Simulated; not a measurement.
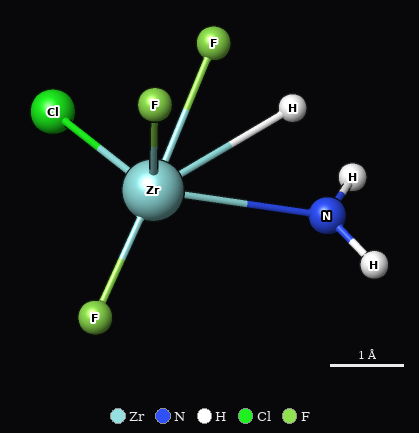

Fig. 1: The structure as given in the input (ball-and-stick view, seen at a tilt). Sticks mark near contacts. Bond lengths as drawn: Cl–Zr 2.52 Å, F–Zr 1.98 to 2.28 Å, H–N 1.06 Å, H–Zr 2.40 Å and N–Zr 2.56 Å.

# Run report: ZrNH$_{3}$ClF$_{3}$, geometry relaxation

ZrNH$_{3}$ClF$_{3}$, computed with RKS B3LYP-D4/def2-SVP.

The input holds or restrains some coordinates. It belongs to a series of runs on one base structure; here: pulled along the bonds that form and break, towards end A.

Input
```yaml
crystal:
  periodic: [false, false, false]
  atoms:
    - { symbol: Zr, position_ang: [0.0, 0.0, 0.0] }
    - { symbol: "N", position_ang: [0.0, 0.0, 2.56] }
    - { symbol: H, position_ang: [-0.877, -0.2713, 3.09] }
    - { symbol: H, position_ang: [0.877, 0.2713, 3.09] }
    - { symbol: Cl, position_ang: [2.3764, 0.0, -0.8392] }
    - { symbol: F, position_ang: [-0.9326, 1.6157, -0.6593] }
    - { symbol: F, position_ang: [-0.9326, -1.6157, -0.6593] }
    - { symbol: F, position_ang: [1.1957, 1.8033, 0.7189] }
    - { symbol: H, position_ang: [0.7875, 1.1876, 1.9368] }
basis:
  gaussian: { orbitals: def2-SVP }
hamiltonian:
  xc: b3lyp
  dispersion: d4
relax:
  f_tol: 0.15
  max_steps: 25
  restrain:
    - { distance: [0, 7], at: 3.18, k: 30.0 }
    - { distance: [8, 1], at: 2.26, k: 30.0 }
    - { distance: [0, 1], at: 2.21, k: 30.0 }
    - { distance: [8, 7], at: 0.92, k: 30.0 }
output:
  orbitals: {}
```

Machine: 4 threads of Arm Neoverse V2, 24 GiB of memory available, shared host.

Command:
```bash
dft run input.yaml --threads 4 --pin off --max-ram 5120MiB --backend cpu --events-out ev --progress --plain --runs-dir out
```

The program's output
```
The last accepted step is kept in [file] (removed where the run ends without a failure and the disk answers)
Engine: dft, aarch64-unknown-linux-gnu
Functional definition: B3LYP
  parameter a0 = 0.2
  parameter ax = 0.72
  parameter ac = 0.81
  exchange = (1 - a0 - ax)*slater_x + ax*b88_x + a0*exact_x
  correlation = (1 - ac)*vwn_rpa_c + ac*lyp_c
1269 factors; integrals over basis functions are off by at most 3.0e-4 eV
mean field evaluation 1: about -23474.4918 eV, gradient 8.0e1 eV
mean field evaluation 2: about -23311.6383 eV, gradient 2.8e2 eV
mean field evaluation 4: about -23486.5112 eV, gradient 1.7e1 eV
mean field evaluation 8: about -23487.1203 eV, gradient 1.6e-1 eV
mean field evaluation 16: about -23487.1606 eV, gradient 1.6e-4 eV
mean field -23487.16056761 eV, -863.1372306905 hartree, gradient 3.9e-5 eV, S^2 0.000000; 0 other end points of the search recorded, 0 dependent functions left out
the calculation of the forces begins
reference -23487.16090838 eV, -863.1372432133 hartree; 33, 33 occupied and 87, 87 virtual orbitals, 1269 factors
relax step   1: F+E_penalty+E_count = -23487.48076942 eV  Δ(F+E_penalty+E_count) = +0.000e0 eV  max|allowed force component| = 3.095e0 eV/Å  E_restraint = 25.25340400 eV  max|allowed force component, restraints' pulls added| = 2.455e1 eV/Å  Δτ_max = 0.0000 Å  (31 SCF iters, accepted)
  distance Zr 0 - F 7 = 2.2800 Å
  distance H 8 - N 1 = 1.5553 Å
  distance Zr 0 - N 1 = 2.5600 Å
  distance H 8 - F 7 = 1.4244 Å
these checks for a lower state are left out or cut short: starts, cluster_reference, orbital_swaps, neighbouring_geometries, increment
1269 factors; integrals over basis functions are off by at most 3.8e-4 eV
mean field -23487.57195122 eV, -863.1523487591 hartree, gradient 1.8e-5 eV, S^2 0.000000; 0 other end points of the search recorded, 0 dependent functions left out
[... from here on the field's lines of each further geometry are left out, up to the last ...]
relax step   2: F+E_penalty+E_count = -23487.88115608 eV  Δ(F+E_penalty+E_count) = -4.004e-1 eV  max|allowed force component| = 3.926e0 eV/Å  E_restraint = 11.30207901 eV  max|allowed force component, restraints' pulls added| = 1.708e1 eV/Å  Δτ_max = 0.1936 Å  (40 SCF iters, accepted)
relax step   3: F+E_penalty+E_count = -23488.47795945 eV  Δ(F+E_penalty+E_count) = -5.968e-1 eV  max|allowed force component| = 5.056e0 eV/Å  E_restraint = 3.80206363 eV  max|allowed force component, restraints' pulls added| = 7.527e0 eV/Å  Δτ_max = 0.1948 Å  (40 SCF iters, accepted)
relax step   4: F+E_penalty+E_count = -23489.13408991 eV  Δ(F+E_penalty+E_count) = -6.561e-1 eV  max|allowed force component| = 3.428e0 eV/Å  E_restraint = 0.75187568 eV  max|allowed force component, restraints' pulls added| = 5.337e0 eV/Å  Δτ_max = 0.1948 Å  (33 SCF iters, accepted)
relax step   5: F+E_penalty+E_count = -23489.89701944 eV  Δ(F+E_penalty+E_count) = -7.629e-1 eV  max|allowed force component| = 1.788e0 eV/Å  E_restraint = 0.04184879 eV  max|allowed force component, restraints' pulls added| = 1.372e0 eV/Å  Δτ_max = 0.1930 Å  (32 SCF iters, accepted)
relax step   6: F+E_penalty+E_count = -23490.09783214 eV  Δ(F+E_penalty+E_count) = -2.008e-1 eV  max|allowed force component| = 1.971e0 eV/Å  E_restraint = 0.04111629 eV  max|allowed force component, restraints' pulls added| = 1.238e0 eV/Å  Δτ_max = 0.2000 Å  (32 SCF iters, accepted)
relax step   7: F+E_penalty+E_count = -23490.23554440 eV  Δ(F+E_penalty+E_count) = -1.377e-1 eV  max|allowed force component| = 2.012e0 eV/Å  E_restraint = 0.05575066 eV  max|allowed force component, restraints' pulls added| = 1.471e0 eV/Å  Δτ_max = 0.2000 Å  (32 SCF iters, accepted)
relax step   8: F+E_penalty+E_count = -23490.30310230 eV  Δ(F+E_penalty+E_count) = -6.756e-2 eV  max|allowed force component| = 1.728e0 eV/Å  E_restraint = 0.04674075 eV  max|allowed force component, restraints' pulls added| = 6.829e-1 eV/Å  Δτ_max = 0.2000 Å  (31 SCF iters, accepted)
relax step   9: F+E_penalty+E_count = -23490.33372772 eV  Δ(F+E_penalty+E_count) = -3.063e-2 eV  max|allowed force component| = 1.800e0 eV/Å  E_restraint = 0.04671295 eV  max|allowed force component, restraints' pulls added| = 1.294e-1 eV/Å  Δτ_max = 0.2000 Å  (31 SCF iters, accepted)
relax step  10: F+E_penalty+E_count = -23490.32254233 eV  Δ(F+E_penalty+E_count) = +1.119e-2 eV  max|allowed force component| = 1.686e0 eV/Å  E_restraint = 0.05928567 eV  max|allowed force component, restraints' pulls added| = 1.093e0 eV/Å  Δτ_max = 0.1951 Å  (31 SCF iters, rejected (line search))
relax step  11: F+E_penalty+E_count = -23490.33853629 eV  Δ(F+E_penalty+E_count) = -4.809e-3 eV  max|allowed force component| = 1.712e0 eV/Å  E_restraint = 0.04899946 eV  max|allowed force component, restraints' pulls added| = 1.763e-1 eV/Å  Δτ_max = 0.0955 Å  (32 SCF iters, accepted)
the calculation of the forces begins
reference -23490.03563987 eV, -863.2428876472 hartree; 33, 33 occupied and 87, 87 virtual orbitals, 1269 factors
relax step  12: F+E_penalty+E_count = -23490.34495282 eV  Δ(F+E_penalty+E_count) = -6.417e-3 eV  max|allowed force component| = 1.684e0 eV/Å  E_restraint = 0.04989326 eV  max|allowed force component, restraints' pulls added| = 1.253e-1 eV/Å  Δτ_max = 0.1000 Å  (32 SCF iters, accepted)
```

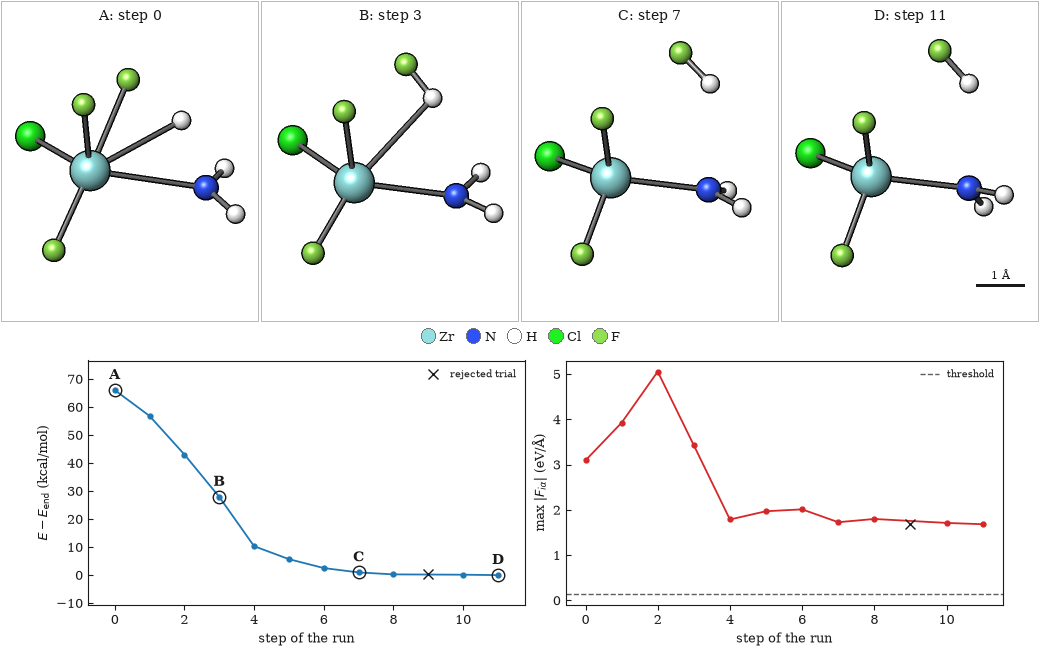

Fig. 2: Frames of the restrained relaxation (ball-and-stick view, seen at a tilt) above the curves, on which the letters mark them (the first geometry is step 0 here and step 1 in the log).

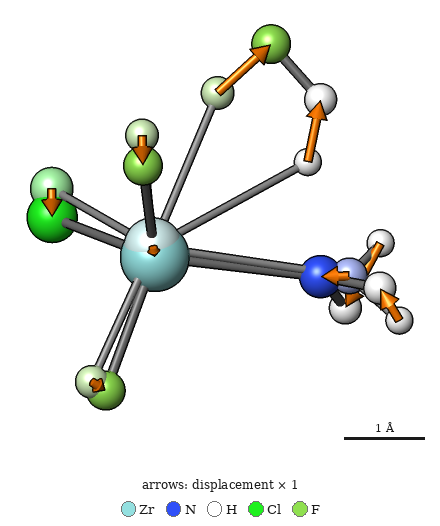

Fig. 3: Start (faint) and end (solid) with the displacements as orange arrows, at true length (ball-and-stick view, seen at a tilt). The two geometries are laid on each other by the best rigid fit. The largest move after the best rigid fit is that of H4, 0.93 Å. By element the largest moves are H 0.93 Å, F 0.91 Å, Cl 0.37 Å, N 0.36 Å, Zr 0.14 Å. Among the contacts that change: Zr1–F8 2.280 → 3.170 Å, Zr1–H9 2.405 → 3.002 Å, F8–H9 1.424 → 0.933 Å, Zr1–N2 2.560 → 2.156 Å. New bonds form: F8–H9 (1.42 → 0.93 Å). Bonds break: Zr1–F8 (2.28 → 3.17 Å). Among the angles that change: H3–N2–H4 120.0° → 108.3°, Cl5–Zr1–F6 109.5° → 118.5°, F6–Zr1–F7 109.5° → 103.4°. The energy falls by 66.0 kcal/mol in 11 geometry steps. The largest force component goes from 3.1 to 1.7 eV/Å. The line search rejected the trial step at point 9 (counted from 0) and went back. (Atoms are counted from 1 in the order of the input.)

```
  distance Zr 0 - F 7 = 3.1700 Å
  distance H 8 - N 1 = 2.2497 Å
  distance Zr 0 - N 1 = 2.1556 Å
  distance H 8 - F 7 = 0.9326 Å
1269 factors; integrals over basis functions are off by at most 8.1e-4 eV
mean field -23490.03529163 eV, -863.2428748495 hartree, gradient 1.4e-5 eV, S^2 0.000000; 1 other end points of the search recorded, 0 dependent functions left out
the calculation of the forces begins
reference -23490.03563987 eV, -863.2428876472 hartree; 33, 33 occupied and 87, 87 virtual orbitals, 1269 factors
Total energy: -23490.34530106 eV, -863.2542674861 hartree
Atom 0 at     0.013341    -0.132931     0.058607 Å, force     0.241868     0.361434     1.683606 eV/Å
Atom 1 at     0.046800    -0.065710     2.212860 Å, force     0.047119     0.259027    -1.544714 eV/Å
Atom 2 at    -0.784506     0.107563     2.785797 Å, force     0.120226    -0.031129    -0.085591 eV/Å
Atom 3 at     0.724337    -0.582501     2.777958 Å, force    -0.055557     0.016163    -0.033355 eV/Å
Atom 4 at     2.208549    -0.365295    -0.800664 Å, force    -0.125311    -0.007828     0.047296 eV/Å
Atom 5 at    -1.075953     1.274236    -0.606907 Å, force     0.014982    -0.023301     0.016740 eV/Å
Atom 6 at    -0.937932    -1.699323    -0.438232 Å, force     0.013122    -0.032958    -0.007283 eV/Å
Atom 7 at     1.301503     2.495995     1.274527 Å, force    -0.063329    -0.115585    -0.287769 eV/Å
Atom 8 at     0.998261     1.958866     1.973954 Å, force    -0.193120    -0.425823     0.211069 eV/Å
Dipole moment:    -0.127832    -0.203298     0.679542 e Å
```

Trajectory as extended XYZ (Å, eV, eV/Å), 12 frames, from step=1 to step=12
```
9
Properties=species:S:1:pos:R:3:forces:R:3 step=1 energy=-23487.48077
Zr    0.0000    0.0000    0.0000    1.5013   2.1909   0.3200
N     0.0000    0.0000    2.5600    2.0784   1.2314  -2.9712
H    -0.8770   -0.2713    3.0900    1.4754   1.3147  -0.3586
H     0.8770    0.2713    3.0900   -1.4302  -1.6699   0.4310
Cl    2.3764    0.0000   -0.8392   -1.7286  -1.0426  -0.0151
F    -0.9326    1.6157   -0.6593    0.3378  -2.3306   0.3929
F    -0.9326   -1.6157   -0.6593    0.7940   1.5043   0.7044
F     1.1957    1.8033    0.7189   -1.4573  -1.8391   3.0945
H     0.7875    1.1876    1.9368   -1.5707   0.6409  -1.5979
9
Properties=species:S:1:pos:R:3:forces:R:3 step=2 energy=-23487.88116
Zr   -0.0717   -0.1016    0.0343    2.5487   3.9265   1.3138
N    -0.0220   -0.0816    2.5065    1.8799   1.1156  -2.2578
H    -0.8725   -0.2613    3.0866    1.0164   0.6272  -0.3292
H     0.8481    0.2483    3.0806   -2.1157  -1.4037  -0.7448
Cl    2.3530   -0.0115   -0.8372   -2.1569  -0.8512   0.3702
F    -0.9258    1.5828   -0.6517    0.5514  -2.6496   0.7051
F    -0.9359   -1.6194   -0.6591   -0.2452  -0.1787  -0.0052
F     1.2650    1.9116    0.8604   -1.9615  -2.6681   3.8465
H     0.8564    1.3236    1.8175    0.4830   2.0821  -2.8987
9
Properties=species:S:1:pos:R:3:forces:R:3 step=3 energy=-23488.47796
Zr   -0.1217   -0.1797    0.0717    3.2235   5.0563   1.9109
N    -0.0499   -0.1556    2.4481    1.9514   1.2408  -1.4290
H    -0.8644   -0.2603    3.0818    0.5929   0.1585  -0.4116
H     0.8119    0.2312    3.0560   -2.4328  -1.4175  -1.5642
Cl    2.3191   -0.0216   -0.8280   -2.2613  -0.7577   0.5964
F    -0.9165    1.5441   -0.6389    0.5976  -2.7153   0.8881
F    -0.9479   -1.6351   -0.6651   -1.0544  -1.5053  -0.6299
F     1.3174    1.9970    0.9848   -1.0099  -1.2928   1.5656
H     0.9464    1.4710    1.7274    0.3931   1.2330  -0.9263
9
Properties=species:S:1:pos:R:3:forces:R:3 step=4 energy=-23489.13409
Zr   -0.1271   -0.2175    0.1112    2.5008   3.4282   1.2193
N    -0.0686   -0.1907    2.3695    1.6161   1.2548  -0.4927
H    -0.8469   -0.2666    3.0523    0.3172  -0.0479  -0.6748
H     0.7604    0.1957    3.0001   -1.8919  -1.2370  -1.7270
Cl    2.2386   -0.0485   -0.8025   -1.9130  -0.6107   0.6586
F    -0.9034    1.4617   -0.6089    0.4074  -2.0062   0.7832
F    -0.9762   -1.6709   -0.6746   -0.6529  -0.8013  -0.2263
F     1.4041    2.1391    1.0858    0.2045   0.3819  -0.6262
H     1.0135    1.5886    1.7049   -0.5882  -0.3617   1.0859
9
Properties=species:S:1:pos:R:3:forces:R:3 step=5 energy=-23489.89702
Zr   -0.0592   -0.2273    0.0971   -0.0167   0.8749   1.7880
N    -0.0663   -0.1622    2.2693    1.2441   0.7340   0.1430
H    -0.8371   -0.2818    2.9533    0.1985   0.0073  -0.7510
H     0.7473    0.1148    2.9193   -1.1829  -0.7415  -1.3716
Cl    2.1018   -0.1356   -0.7467    0.4281  -0.2851  -0.1699
F    -0.9089    1.3464   -0.5603   -0.1348  -0.2715   0.0632
F    -1.0075   -1.6900   -0.6430   -0.1805  -0.2122   0.0529
F     1.4771    2.2912    1.1796    0.2725   0.2792  -0.5615
H     1.0473    1.7354    1.7694   -0.6282  -0.3850   0.8069
9
Properties=species:S:1:pos:R:3:forces:R:3 step=6 energy=-23490.09783
Zr   -0.0570   -0.2093    0.0629    0.2422   0.5685   1.9707
N    -0.0183   -0.1513    2.2266    0.9052   0.6396  -0.1424
H    -0.8048   -0.2413    2.8899    0.1398  -0.0350  -0.5498
H     0.8117    0.0350    2.8662   -0.9877  -0.5009  -1.1838
Cl    2.1310   -0.2225   -0.7281    0.3234  -0.2235  -0.2103
F    -0.9427    1.3416   -0.5885   -0.1482  -0.0674  -0.0130
F    -1.0430   -1.6937   -0.5888   -0.1200  -0.1253   0.0315
F     1.4993    2.2678    1.2470   -0.0409  -0.1064  -0.1681
H     0.9181    1.8647    1.8506   -0.3138  -0.1497   0.2653
9
Properties=species:S:1:pos:R:3:forces:R:3 step=7 energy=-23490.23554
Zr   -0.0171   -0.1939    0.0273    0.1946   0.3432   2.0121
N     0.0241   -0.1150    2.1775    0.9466   0.3587  -0.2899
H    -0.7741   -0.2001    2.8198    0.0953  -0.0525  -0.3440
H     0.8795   -0.0700    2.8040   -1.0794  -0.2092  -1.0902
Cl    2.1765   -0.3817   -0.7762    0.1295  -0.1059  -0.1341
F    -0.9445    1.3343   -0.6189   -0.0800   0.0036  -0.0632
F    -1.0904   -1.6731   -0.5034    0.0254   0.0301   0.0168
F     1.4350    2.3039    1.3457   -0.1952  -0.1708  -0.0298
H     0.8054    1.9865    1.9621   -0.0367  -0.1971  -0.0777
9
Properties=species:S:1:pos:R:3:forces:R:3 step=8 energy=-23490.30310
Zr    0.0155   -0.1602    0.0558    0.1410   0.4164   1.7280
N     0.0420   -0.0995    2.2107    0.5396   0.1744  -1.0171
H    -0.7998   -0.1643    2.7951    0.2049   0.0109  -0.1508
H     0.8699   -0.2692    2.8202   -0.6829   0.0425  -0.5524
Cl    2.1862   -0.4473   -0.8077    0.0263  -0.0358  -0.0132
F    -0.9444    1.3348   -0.6315    0.0091  -0.1006   0.0421
F    -1.0608   -1.6358   -0.4651    0.0038  -0.0134   0.0231
F     1.3392    2.4386    1.3038    0.0168  -0.1239  -0.2959
H     0.8465    1.9938    1.9567   -0.2586  -0.3705   0.2362
9
Properties=species:S:1:pos:R:3:forces:R:3 step=9 energy=-23490.33373
Zr    0.0335   -0.1350    0.0520    0.0137   0.3907   1.7997
N     0.0555   -0.0637    2.2080    0.0828   0.2509  -1.6479
H    -0.7965   -0.0440    2.7712    0.0197   0.0097  -0.0191
H     0.8065   -0.4543    2.7786   -0.0008  -0.0269  -0.0090
Cl    2.2058   -0.4484   -0.8057    0.0406  -0.0056  -0.0219
F    -1.0249    1.2950   -0.6221    0.0540  -0.0190   0.0134
F    -1.0070   -1.6477   -0.4280    0.0249  -0.0553  -0.0134
F     1.3168    2.4815    1.2983    0.0071  -0.0806  -0.3603
H     0.9047    2.0076    1.9856   -0.2421  -0.4637   0.2583
9
Properties=species:S:1:pos:R:3:forces:R:3 step=10 energy=-23490.32254 accepted=F
Zr    0.0406   -0.1161    0.0590   -0.1080   0.4286   1.6857
N     0.0629   -0.0377    2.2140    0.7223  -0.3332  -1.2047
H    -0.7950    0.0709    2.7620    0.1439  -0.0217   0.0067
H     0.7350   -0.6336    2.7505   -0.6932   0.5881  -0.4157
Cl    2.2161   -0.4358   -0.8006    0.0247   0.0235   0.0015
F    -1.0762    1.2726   -0.6101    0.1163  -0.0502   0.0224
F    -0.9499   -1.6679   -0.4056    0.0533  -0.0335   0.0000
F     1.2608    2.5463    1.2723   -0.2642  -0.6220   0.3063
H     1.0002    1.9920    1.9964    0.0049   0.0205  -0.4021
9
Properties=species:S:1:pos:R:3:forces:R:3 step=11 energy=-23490.33854
Zr    0.0283   -0.1230    0.0594    0.0829   0.3162   1.7123
N     0.0593   -0.0526    2.2144    0.2109   0.1312  -1.5585
H    -0.7937    0.0088    2.7734    0.0439   0.0023   0.0087
H     0.7740   -0.5430    2.7646   -0.1763   0.1245  -0.0992
Cl    2.2041   -0.4323   -0.7983    0.0073   0.0082  -0.0033
F    -1.0489    1.2906   -0.6170    0.0388  -0.0026   0.0192
F    -0.9716   -1.6645   -0.4205    0.0262  -0.0167   0.0017
F     1.3213    2.4959    1.2873   -0.0312  -0.0904  -0.3581
H     0.9215    2.0110    1.9747   -0.2025  -0.4726   0.2772
9
Properties=species:S:1:pos:R:3:forces:R:3 step=12 energy=-23490.34495
Zr    0.0133   -0.1329    0.0586    0.2419   0.3614   1.6836
N     0.0468   -0.0657    2.2129    0.0471   0.2590  -1.5447
H    -0.7845    0.1076    2.7858    0.1202  -0.0311  -0.0856
H     0.7243   -0.5825    2.7780   -0.0556   0.0162  -0.0334
Cl    2.2085   -0.3653   -0.8007   -0.1253  -0.0078   0.0473
F    -1.0760    1.2742   -0.6069    0.0150  -0.0233   0.0167
F    -0.9379   -1.6993   -0.4382    0.0131  -0.0330  -0.0073
F     1.3015    2.4960    1.2745   -0.0633  -0.1156  -0.2878
H     0.9983    1.9589    1.9740   -0.1931  -0.4258   0.2111
```

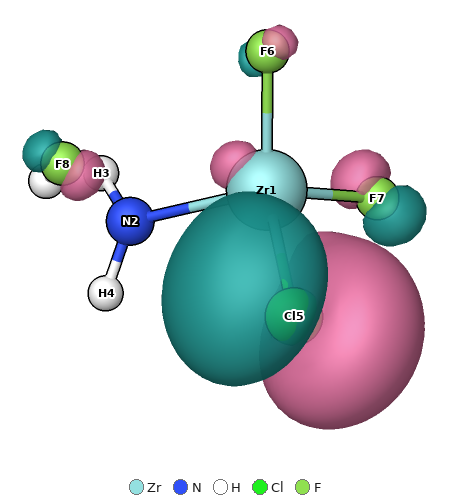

Fig. 4: One frontier orbital at ±0.1 Å⁻³ᐟ² (teal and pink are the two phases), seen from the side. The HOMO−1, at −9.17 eV.

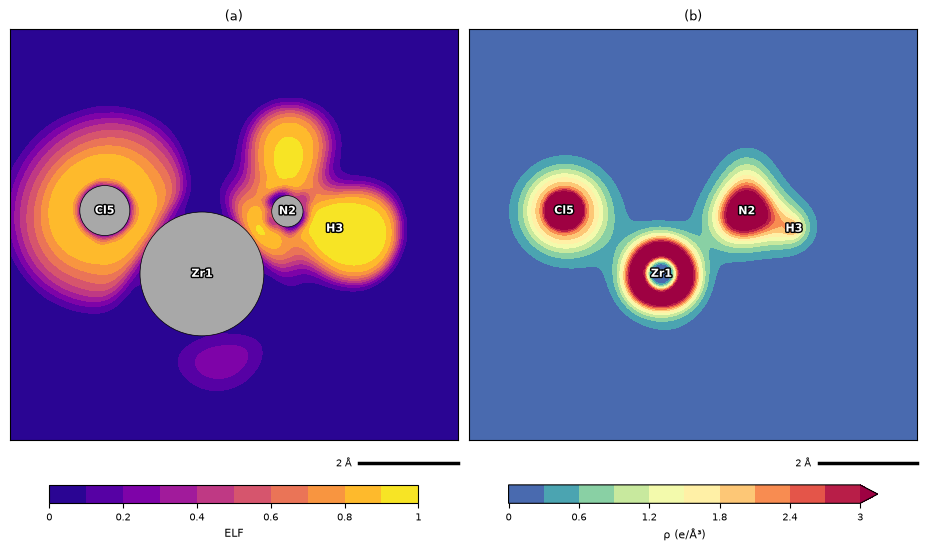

Fig. 5: (a) ELF; (b) total electron density on the plane of atoms Zr1, N2 and H3. Grey discs, where drawn, cover atomic cores. The section cuts through Zr, N, H and Cl sites. Zr–N (2.16 Å): ρ at the midpoint is about 0.64 e/Å³; the ELF peaks at about 0.90 in the valence shell of N, 0.7 Å from its nucleus, and is about 0.25 at the midpoint. Zr–Cl (2.37 Å): ρ is about 0.55 e/Å³ halfway; the ELF peaks at about 0.85 in the valence shell of Cl, 0.8 Å from its nucleus, and is about 0.30 at the midpoint.

Results in brief

| quantity | value |
| --- | --- |
| outcome | converged under the restraints of the input |
| total energy | −23490.3453 eV |
| mean-field energy | −23490.0356 eV |
| largest force (length of the vector) at the end, held atoms and coordinates included | 1.739 eV/Å |
| wall time | 30 s (CPU time 1.9 min) |
| peak memory | 0.31 GiB |
